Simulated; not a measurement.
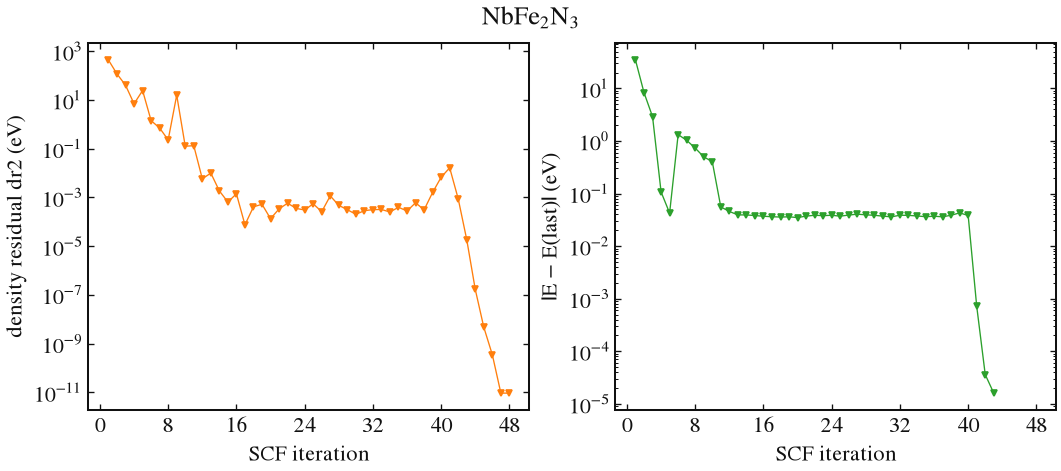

The plot shows the SCF iterations of a calculation: density residual dr2, distance of the Harris–Foulkes energy from its last value. Energy differences below 3 × 10⁻⁶ eV aren't drawn. dr2 is the charge part; the magnetisation has a residual of its own.

NbFe2N3 (P6/mmm, 6 atoms in the cell); the program, DFT PBE, scalar-relativistic, plane waves, PAW; cutoff 420 eV, 6×6×4 k-mesh, Gaussian smearing of 0.1 eV, collinear spins.

Question: How did this run end?

Answer: It converged, after 48 iterations. Up to iteration 39 density mixing fails to converge: the residual wanders between about 2 × 10⁻⁴ and 1.6 × 10⁻³ over the last 14 steps, with no lasting fall. After iteration 39 the program gave up density mixing and went on by direct minimisation of the free energy, which closed the SCF. The program keeps the magnetisation out of the quasi-Newton mixer until iteration 7 and then restarts the mixer with it.

Question: What is the residual at the start and at the end?

Answer: It starts near 400 and ends near 9 × 10⁻¹² eV.

Cost: the PBE single point behind this (6 atoms in its input) needed 56 s (wall time) on one thread of Intel Xeon 6975P-C (Granite Rapids), with a peak memory of 0.63 GiB. The host was shared, and the program was a development build.
